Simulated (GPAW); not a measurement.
CsH (honeycomb monolayer), treated twice.

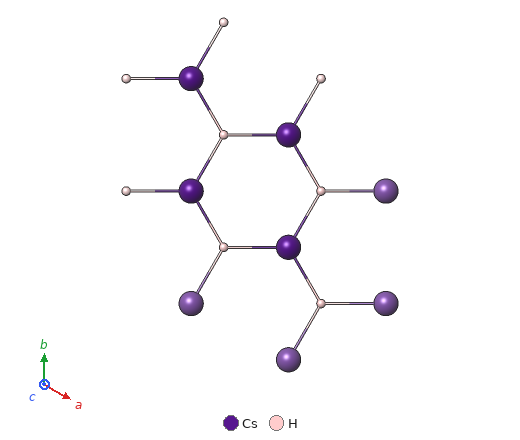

The structure (caesium purple, hydrogen pink). 2×2×1 cells are drawn. Some periodic images of atoms are drawn too.

The cell holds 2 atoms: 1 Cs and 1 H. Cell: a = 4.908 Å, b = 4.908 Å, c = 11.400 Å, α = 90.0°, β = 90.0°, γ = 120.0°. Vacuum lies along c.

```xyz
2
Lattice="4.9077 0.0000 0.0000 -2.4539 4.2502 0.0000 0.0000 0.0000 11.4000" Properties=species:S:1:pos:R:3
Cs    0.0000    2.8335    5.6938
H     2.4539    1.4167    5.7061
```

The structure was relaxed with LDA. The runs that relaxed it are not among those shown. Spin-orbit coupling is left out unless a run names it.

The first (GPAW, one-shot HSE06 on LDA, PAW, 6×6×1 mesh, static) moved the gap on the mesh from 2.45 eV to 3.32 eV.

Q: What gap does the second give (GPAW, G0W0 on LDA, extrapolated in the cutoff, PAW, 6×6×1 mesh, screening to 80 eV, full frequency, Hilbert transform)?

5.17 eV, that is +1.84 eV from the first. The hybrid holds a fixed share of exchange, while G0W0 computes the screening of this system.

These stock PAW sets were not made for GW.

In the G0W0, extrapolated in the cutoff run levels were corrected at 3 k points alone, so a gap called «on the mesh» is the least over those, and an edge elsewhere would be missed.

Wall times in the study that this comes from, which may hold more runs than are used here (GPAW, CsH, 2 atoms, cutoff 600 eV), all on 4 MPI ranks of Arm Neoverse V1, shared host:

| run | level | k-mesh | bands | screening cutoff | frequencies | wall time |
| --- | --- | --- | --- | --- | --- | --- |
| SCF | LDA | 9×9×1 | – | – | – | 8.8 s |
| states at fixed density | LDA | 6×6×1 | 396 | – | – | 7.6 min |
| hybrid levels | HSE06 on LDA | 6×6×1 | – | – | – | 4.3 s |
| G0W0 | LDA | 6×6×1 | – | 80 eV | full frequency | 12 min |

Each time is that of one step. Some steps read the files of earlier runs, which need not all be listed here.

[Paths, hosts, dates, memory and timing lines, banners, echoed tables and standing remarks are left out of the program output.]

[Logs are printed without paths, hosts, clocks, repeated set-up lines and the standing remarks that a program may print on its own settings, such as how far it seeks lower states.]

[Runs of the session that timed out or met a known fault of the program may be left out.]

[Hosts, paths, dates, database ids (printed as entryN), source tags and the programs' standing remarks are cut or masked in the printed files.]
